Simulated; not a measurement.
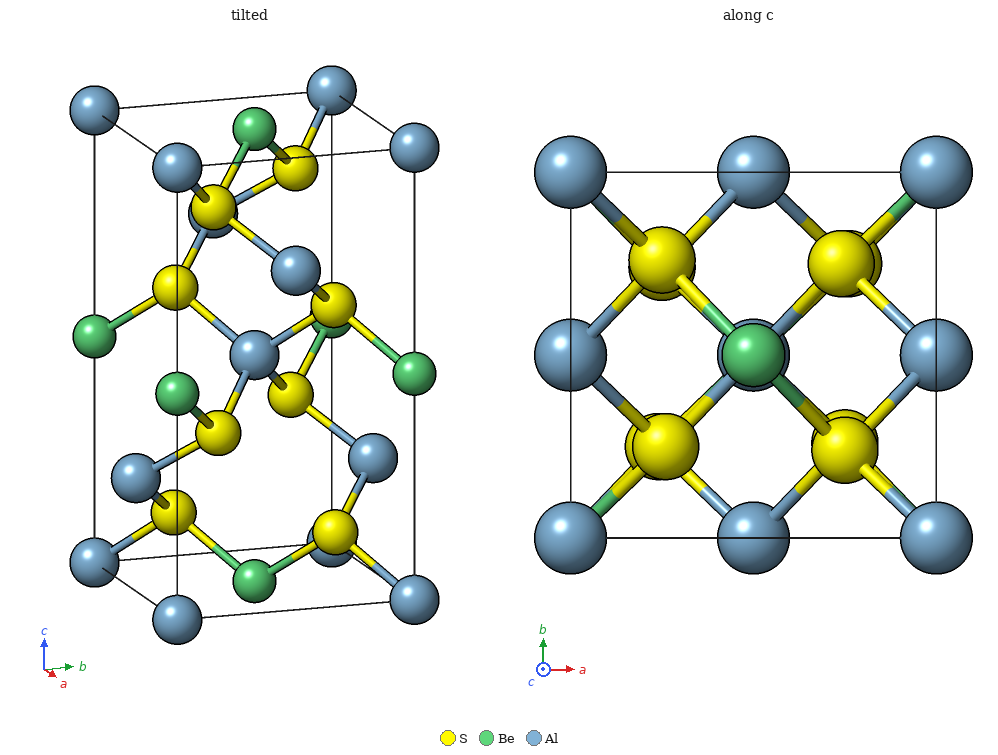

View slightly off an axis and along the c axis, drawn as a ball-and-stick model. The wireframe shows the conventional unit cell. Cell: a = 5.33 Å, b = 5.33 Å, c = 9.89 Å, α = 90.00°, β = 90.00°, γ = 90.00°.

The geometry is that of a generated cell, made by putting these elements into a known structure type (the compound may or may not exist in this form), without relaxation. The program was used for an electronic-structure calculation on it.

Caption:

Answer. The compound is BeAl2S4. Space group: I-4 (No. 82). Lattice: body-centred tetragonal. Counting shared atoms by their share gives 2 Be, 4 Al, 8 S, or 14 atoms. About every S there are two Al and one Be in a trigonal pyramidal arrangement (about 2.3 Å to Al, 2.3 Å to Be). Each Be atom has four S in a tetrahedral arrangement at about 2.3 Å around it. Al sits among four S in a distorted tetrahedral arrangement at about 2.3 Å. The bonds build a three-dimensional framework.

All computed values are from the program, DFT, PAW plane waves, r2SCAN. Settings: an energy cutoff of 500 eV, k-points about 0.25 Å⁻¹ apart, Fermi-Dirac smearing of 0.078 eV, no spin polarisation.

Metal or not?

Answer. An insulator at this level, with a gap of 3.42 eV on the k-mesh.

Predict the Bader charges.

Answer. Be +1.67 e; Al +2.35 e; S -1.59 e.

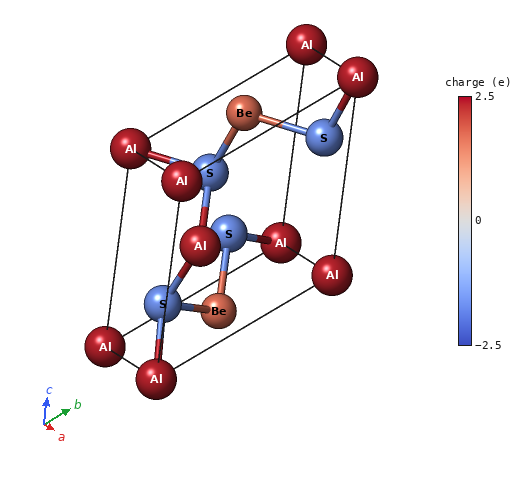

The atoms coloured by those charges. The run's cell of 7 atoms is drawn, so axes and origin can differ from the first picture.

Is this an equilibrium geometry for the method given?

Answer. No. The largest force is 1.13 eV/Å, on S. The pressure is -3.0 GPa, so the cell would contract.

Timing: the run behind this (7 atoms in its input) took 3.5 min of wall time on one thread (processor not recorded). The program was a development build.
